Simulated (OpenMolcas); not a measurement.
Single-point calculation, with input and output: Sb$_{2}$H$_{4}$ (part 1 of 2)

- system: Sb$_{2}$H$_{4}$
- method: FNO-MP2/ANO-RCC-MB, RHF, DKH2, in an applied electric field (OpenMolcas 26.06)

The geometry comes from this level: GFN2-xTB.

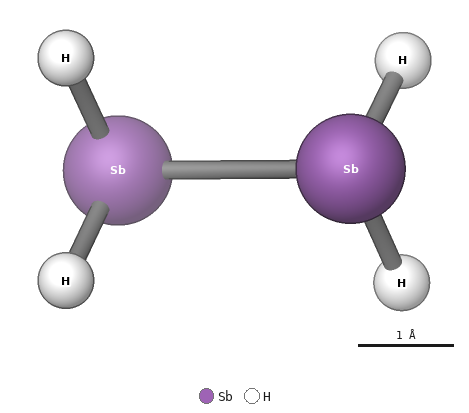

The structure (ball-and-stick view, seen at a tilt). Sticks mark near contacts. Bond lengths as drawn: H–Sb 1.70 Å and Sb–Sb 2.76 Å.

### Input file
```
&GATEWAY
  COORD
  6
  bohr
  Sb     0.64726899    -1.34981247     2.13584406
  Sb    -0.62727569     1.35618085    -2.13319844
  H      3.41596343    -2.17004810     0.74171750
  H     -0.62563163    -3.96969098     0.80305801
  H      0.60492023     3.99127165    -0.78453870
  H     -3.41524533     2.14211795    -0.76290133
  BASIS=ANO-RCC-MB
  GROUP=NoSym
  RICD
  ACD

&SEWARD
  RELATIVISTIC=R02O02
  EXPERT

&FFPT
  DIPOLE
  X 0.02

&SCF
  THRESHOLDS=1e-06 0.001 0.001 0.01
  PRORBITALS=1 2

&MBPT2
  FNOMP2=0.8
  DOMP2
  FROZEN=36
```

Run as:
```bash
export MOLCAS_MEM=1860
pymolcas calc.inp > calc.log
```

### What the program printed
```
--- Start Module: gateway ---

                                              &GATEWAY

                       available to each process: 1.9 GB of memory, 1 thread

++    Symmetry information:
      ---------------------

                    Character Table for C1

                             E
                    a        1  x, y, xy, Rz, z, xz, Ry, yz, Rx, I
--

++    Basis set information:
      ----------------------

      Basis set label: SB.ANO-RCC...5S4P2D.

      Electronic valence basis set:
      ------------------
      Associated Effective Charge  51.000000 au
      Associated Actual Charge     51.000000 au
      Nuclear Model: Point charge

      Shell  nPrim  nBasis  Cartesian Spherical Contaminant
         s      22       5        X
         p      19       4        X
         d      13       2                 X

      Basis set label: H.ANO-RCC...1S.

      Electronic valence basis set:
      ------------------
      Associated Effective Charge   1.000000 au
      Associated Actual Charge      1.000000 au
      Nuclear Model: Point charge

      Shell  nPrim  nBasis  Cartesian Spherical Contaminant
         s       8       1        X
--

++    Molecular structure info:
      -------------------------

                    ************************************************
                    **** Cartesian Coordinates / bohr, angstrom ****
                    ************************************************

     Center  Label                x              y              z                     x              y              z
        1      SB1              0.647269      -1.349812       2.135844              0.342520      -0.714290       1.130240
        2      SB2             -0.627276       1.356181      -2.133198             -0.331940       0.717660      -1.128840
        3      H3               3.415963      -2.170048       0.741718              1.807650      -1.148340       0.392500
        4      H4              -0.625632      -3.969691       0.803058             -0.331070      -2.100670       0.424960
        5      H5               0.604920       3.991272      -0.784539              0.320110       2.112090      -0.415160
        6      H6              -3.415245       2.142118      -0.762901             -1.807270       1.133560      -0.403710

                    ***************************************
                    *    InterNuclear Distances / bohr    *
                    ***************************************

               1 SB1           2 SB2           3 H3            4 H4            5 H5            6 H6
    1 SB1      0.000000
    2 SB2      5.212637        0.000000
    3 H3       3.206563        6.086642        0.000000
    4 H4       3.203179        6.081654        4.424587        0.000000
    5 H5       6.087496        3.206383        6.942138        8.210460        0.000000
    6 H6       6.091004        3.204401        8.217303        6.898433        4.425107        0.000000

                    *******************************************
                    *    InterNuclear Distances / angstrom    *
                    *******************************************

               1 SB1           2 SB2           3 H3            4 H4            5 H5            6 H6
    1 SB1      0.000000
    2 SB2      2.758409        0.000000
    3 H3       1.696840        3.220912        0.000000
    4 H4       1.695050        3.218273        2.341390        0.000000
    5 H5       3.221364        1.696745        3.673621        4.344788        0.000000
    6 H6       3.223220        1.695696        4.348409        3.650494        2.341666        0.000000
--

            Nuclear Potential Energy            597.12781087 au

--- Stop Module: gateway /rc=_RC_ALL_IS_WELL_ ---
--- Module gateway spent 1 second ---

--- Start Module: seward ---

                                              &SEWARD

                       available to each process: 1.9 GB of memory, 1 thread

 ###############################################################################
 ###    WARNING:  EXPERT option is ON!                                       ###
 ###############################################################################
               SEWARD will generate:
                  Multipole Moment integrals up to order  2
                  Kinetic Energy integrals
                  Nuclear Attraction integrals (point charge)
                  One-Electron Hamiltonian integrals
                  Velocity integrals
                  Relativistic Douglas-Kroll-Hess integrals:
                    - Parametrization         : OPT
                    - DKH order of Hamiltonian: 2
                    - DKH order of Properties : 2
                         - multipole moment operators
                         - electric potential operators
                         - contact operators
                  Orbital angular momentum around (  0.0098   0.0031   0.0013 )
                  Velocity quadrupole around (  0.0098   0.0031   0.0013 )
                  Atomic mean-field integrals
                  RI decomposed two-electron repulsion integrals stored Cholesky style
                   - aCD auxiliary basis
                   - CD Threshold:   1.00E-04

                   Integrals are discarded if absolute value <: 1.00E-14
                   Integral cutoff threshold is set to       <: 1.00E-16

            Nuclear Potential Energy            597.12781087 au

      Basis set specifications :
      Symmetry species         a
      Basis functions           58

--- Stop Module: seward /rc=_RC_ALL_IS_WELL_ ---
--- Module seward spent 9 seconds ---

--- Start Module: ffpt ---

                                               &FFPT

                       available to each process: 1.9 GB of memory, 1 thread

      Header of the ONEINT file:
      --------------------------

      Cartesian coordinates in angstrom:
      -----------------------------------------------------
      No.  Label        X            Y            Z
      -----------------------------------------------------
       1   SB1        0.34252000  -0.71429000   1.13024000
       2   SB2       -0.33194000   0.71766000  -1.12884000
       3   H3         1.80765000  -1.14834000   0.39250000
       4   H4        -0.33107000  -2.10067000   0.42496000
       5   H5         0.32011000   2.11209000  -0.41516000
       6   H6        -1.80727000   1.13356000  -0.40371000
      -----------------------------------------------------
      Nuclear repulsion energy =  597.12781087

      The following tasks will be executed:
      -------------------------------------

      FFPT    DIPO    COMP    COMP0   X= 0.020000

--- Stop Module: ffpt /rc=_RC_ALL_IS_WELL_ ---

--- Start Module: scf ---

                                                &SCF

                       available to each process: 1.9 GB of memory, 1 thread

++    Input section:
      --------------

      Header of the integral files:

      Cartesian coordinates in angstrom:
      -----------------------------------------------------
      No.  Label        X            Y            Z
      -----------------------------------------------------
       1   SB1        0.34252000  -0.71429000   1.13024000
       2   SB2       -0.33194000   0.71766000  -1.12884000
       3   H3         1.80765000  -1.14834000   0.39250000
       4   H4        -0.33107000  -2.10067000   0.42496000
       5   H5         0.32011000   2.11209000  -0.41516000
       6   H6        -1.80727000   1.13356000  -0.40371000
      -----------------------------------------------------
      Nuclear repulsion energy =  597.12713255
--

++    Orbital specifications:
      -----------------------

      Symmetry species               1
                                     a
      Frozen orbitals                0
      Occupied orbitals             53
      Secondary orbitals             5
      Deleted orbitals               0
      Total number of orbitals      58
      Number of basis functions     58
--

      Molecular charge                           0.000

++    Optimization specifications:
      ----------------------------

      SCF Algorithm: LK-RI/DF
      LK screening threshold:                     4.50E-02
      Local-Exchange (LK) algorithm.
       - the density matrix is decomposed
      The actual AO density is used
      Number of density matrices in core                 5
      Maximum number of NDDO SCF iterations            400
      Maximum number of HF SCF iterations              400
      Threshold for SCF energy change             1.00E-06
      Threshold for density matrix                1.00E-03
      Threshold for Fock matrix                   1.00E-03
      Threshold for linear dependence             1.00E-09
      Threshold at which DIIS is turned on        1.50E-01
      Maximum depth in the DIIS procedure                5
      Maximum depth in the BFGS Hessian update          30
      Threshold at which QNR/C2DIIS is turned on  7.50E-02
      Threshold for Norm(delta) (QNR/C2DIIS)      1.00E-02
      All orbitals punched on: SCFORB
--

      Input vectors read from INPORB
      Orbital file label: *Guess orbitals

++ Convergence information
                                   SCF        iterations: Energy and convergence statistics

Iter     Tot. SCF        One-elec.       Two-elec.     Energy      Max Dij or  Max Fij      DNorm      TNorm      AccCon     Time
         Energy          Energy          Energy        Change      Delta Norm                                                in Sec.

 The total and one-electron energies are shifted by a value of     12000. a.u.

   1  -955.077832973 -6977.307289436  5425.102323909   0.00E+00    1.84E-01*   9.59E-02*    1.45E+01   8.48E+02   None         0.
   2  -955.154434979 -6984.265367091  5431.983799557  -7.66E-02*   2.86E-02*   1.12E-02*    1.45E+01   8.48E+02   EDIIS        0.
   3  -955.155869890 -6984.850796060  5432.567793616  -1.43E-03*   3.78E-03*   2.75E-03*    1.45E+01   8.48E+02   c2DIIS       0.
   4  -955.155948037 -6984.931909736  5432.648829145  -7.81E-05*   8.02E-04    1.98E-04     1.45E+01   8.48E+02   QNRc2DIIS    0.
   5  -955.155949038 -6984.927732601  5432.644651009  -1.00E-06*   4.35E-04    7.42E-05     1.45E+01   8.48E+02   QNRc2DIIS    0.
   6  -955.155949182 -6984.926932711  5432.643850975  -1.44E-07    3.07E-05    7.00E-06     1.45E+01   8.48E+02   QNRc2DIIS    0.

       Convergence after   6 Iterations
--

 *****************************************************************************************************************************
 *                                             SCF/KS-DFT Program, Final results                                             *
 *                                                       Final Results                                                       *
 *****************************************************************************************************************************

::    Total SCF energy                             -12955.1559491820
      One-electron energy                          -18984.9269327113
      Two-electron energy                            5432.6438509749
      Nuclear repulsion energy                        597.1271325543
      Kinetic energy (interpolated)                 15037.6134454672
      Virial theorem                                    0.8615167557
      Total spin, S(S+1)                                0.0000000000
      Total spin, S                                     0.0000000000
      Max non-diagonal density matrix element           0.0000341416
      Max non-diagonal Fock matrix element              0.0000026793

      All orbitals with orbital energies smaller than  E(LUMO)+0.5 are printed

++    Molecular orbitals:
      -------------------

      Title: SCF orbitals

      Molecular orbitals for symmetry species 1: a

      Basis set list:
        1 SB1    1s                 13 SB1    5py                25 SB1    4d1+               37 SB2    2py                49 SB2    3d0
        2 SB1    2s                 14 SB1    2pz                26 SB1    3d2+               38 SB2    3py                50 SB2    4d0
        3 SB1    3s                 15 SB1    3pz                27 SB1    4d2+               39 SB2    4py                51 SB2    3d1+
        4 SB1    4s                 16 SB1    4pz                28 SB2    1s                 40 SB2    5py                52 SB2    4d1+
        5 SB1    5s                 17 SB1    5pz                29 SB2    2s                 41 SB2    2pz                53 SB2    3d2+
        6 SB1    2px                18 SB1    3d2-               30 SB2    3s                 42 SB2    3pz                54 SB2    4d2+
        7 SB1    3px                19 SB1    4d2-               31 SB2    4s                 43 SB2    4pz                55 H3     1s
        8 SB1    4px                20 SB1    3d1-               32 SB2    5s                 44 SB2    5pz                56 H4     1s
        9 SB1    5px                21 SB1    4d1-               33 SB2    2px                45 SB2    3d2-               57 H5     1s
       10 SB1    2py                22 SB1    3d0                34 SB2    3px                46 SB2    4d2-               58 H6     1s
       11 SB1    3py                23 SB1    4d0                35 SB2    4px                47 SB2    3d1-
       12 SB1    4py                24 SB1    3d1+               36 SB2    5px                48 SB2    4d1-

  Index Energy  Occupation Coefficients ...

    1-1125.5003    2.0000         28 SB2    1s     ( 1.000),

    2-1125.4981    2.0000          1 SB1    1s     (-1.000),

    3 -174.8600    2.0000         29 SB2    2s     ( 1.000),

    4 -174.8582    2.0000          2 SB1    2s     (-1.000),

    5 -156.8887    2.0000         37 SB2    2py    (-0.727),    41 SB2    2pz    ( 0.634),

    6 -156.8886    2.0000         33 SB2    2px    ( 0.820),    37 SB2    2py    ( 0.514),

    7 -156.8883    2.0000         33 SB2    2px    (-0.509),    37 SB2    2py    ( 0.454),    41 SB2    2pz    ( 0.731),

    8 -156.8868    2.0000          6 SB1    2px    (-0.957),

    9 -156.8867    2.0000         10 SB1    2py    (-0.779),    14 SB1    2pz    ( 0.558),

   10 -156.8864    2.0000         10 SB1    2py    (-0.570),    14 SB1    2pz    (-0.820),

   11  -35.8426    2.0000         30 SB2    3s     ( 1.000),

   12  -35.8414    2.0000          3 SB1    3s     (-1.000),

   13  -29.8172    2.0000         38 SB2    3py    (-0.782),    42 SB2    3pz    ( 0.574),

   14  -29.8166    2.0000         34 SB2    3px    ( 0.879),

   15  -29.8157    2.0000          7 SB1    3px    (-0.997),

   16  -29.8155    2.0000         11 SB1    3py    (-0.880),    15 SB1    3pz    ( 0.469),

   17  -29.8150    2.0000         34 SB2    3px    (-0.409),    38 SB2    3py    ( 0.454),    42 SB2    3pz    ( 0.792),

   18  -29.8140    2.0000         11 SB1    3py    (-0.471),    15 SB1    3pz    (-0.882),

   19  -20.5784    2.0000         45 SB2    3d2-   ( 0.667),    47 SB2    3d1-   ( 0.570),    53 SB2    3d2+   ( 0.389),

   20  -20.5784    2.0000         45 SB2    3d2-   (-0.421),    51 SB2    3d1+   ( 0.519),    53 SB2    3d2+   ( 0.688),

   21  -20.5770    2.0000         26 SB1    3d2+   (-0.918),

   22  -20.5769    2.0000         18 SB1    3d2-   (-0.902),

   23  -20.5769    2.0000         45 SB2    3d2-   ( 0.439),    47 SB2    3d1-   (-0.404),    49 SB2    3d0    ( 0.750),
```

Time and hardware: the OpenMolcas run behind this (6 atoms in its input) took 12 s on one thread of Arm Neoverse V1. The host was shared with other jobs, which can slow a run.
